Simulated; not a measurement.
# Ni/BN/FeNi, plane by plane

A film of BN between Ni and FeNi, with empty space beyond the electrodes. The atoms were relaxed with PBE.

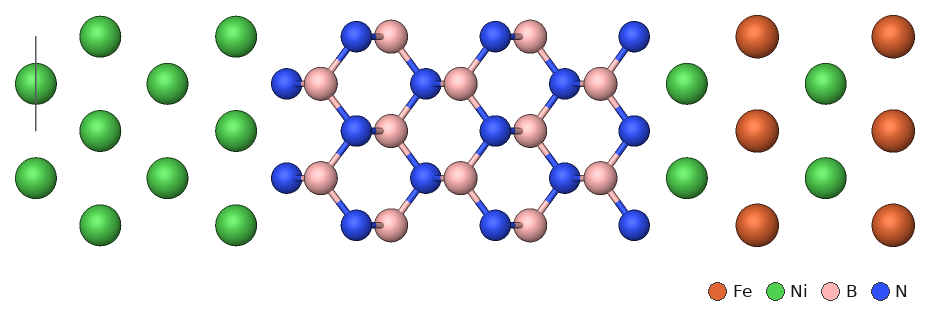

BN has the zinc-blende structure here. Left to right the picture shows four planes of Ni, 11 planes that each hold B or N, and four planes of FeNi. From its first to its last plane the BN film measures 9.17 Å. Next to it the electrodes' nearest planes stand 1.33 Å away on the left and 1.39 Å on the right. To share one net in the plane, the materials are stretched (+) or compressed (−) along the interface: BN by −3.0 % and FeNi by −1.1 %.

```
plane  atoms  distance to the next (Å)
    1   1 Ni                      1.70
    2   1 Ni                      1.77
    3   1 Ni                      1.81
    4   1 Ni                      1.33
    5    1 N                      0.90
    6    1 B                      0.94
    7    1 N                      0.91
    8    1 B                      0.92
    9    1 N                      0.92
   10    1 B                      0.92
   11    1 N                      0.92
   12    1 B                      0.91
   13    1 N                      0.94
   14    1 B                      0.89
   15    1 N                      1.39
   16   1 Ni                      1.86
   17   1 Fe                      1.81
   18   1 Ni                      1.78
   19   1 Fe
```

Cost of the run (relaxation of atoms, PBE, spin-polarised, Fe2Ni6B5N6, 19 atoms, k-mesh 10×10×1, cutoff 420 eV): 11 min of wall time on 4 threads of Arm Neoverse V1, shared host.
